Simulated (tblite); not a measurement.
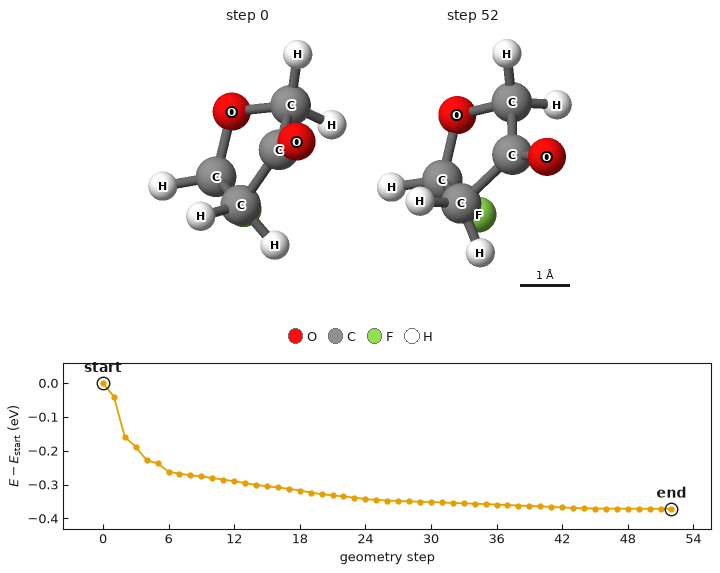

First and last geometry of a relaxation of C₄H₅FO₂, with the history of the run. Style: ball-and-stick. Shown from a free direction.

All numbers below come from GFN2-xTB geometry optimisation, gas phase (tblite 0.8.0). 

> Read the history and describe the run.

It converged. The atom that moves furthest after the best rigid fit is an O atom (0.67 Å). Largest moves by element: O 0.67 Å, H 0.49 Å, F 0.27 Å, C 0.21 Å. Near-neighbour distances that change, for instance: C–O 1.231 → 1.195 Å, C–H 1.117 → 1.098 Å, C–O 1.401 → 1.418 Å, C–C 1.502 → 1.518 Å. Among the angles between lasting bonds that change: C–C–H 105.5° → 116.1°, C–C–O 100.9° → 106.5°, C–C–H 106.5° → 111.4°. Among other motions, torsion angles change about C–C by about 30°, C–C by about 25°. The energy falls by 0.371 eV in 52 geometry steps. The run took 0.18 s on 1 thread of Arm Neoverse V2, on a shared host.

```tsv
step	E − E(0), eV
0	0.0000
1	-0.0403
2	-0.1595
3	-0.1877
4	-0.2280
5	-0.2374
6	-0.2616
7	-0.2678
8	-0.2721
9	-0.2758
10	-0.2805
12	-0.2900
14	-0.3009
17	-0.3122
19	-0.3233
21	-0.3316
23	-0.3388
25	-0.3453
28	-0.3494
30	-0.3513
32	-0.3540
34	-0.3564
37	-0.3604
39	-0.3629
41	-0.3659
43	-0.3689
45	-0.3706
48	-0.3712
50	-0.3712
52	-0.3712
```
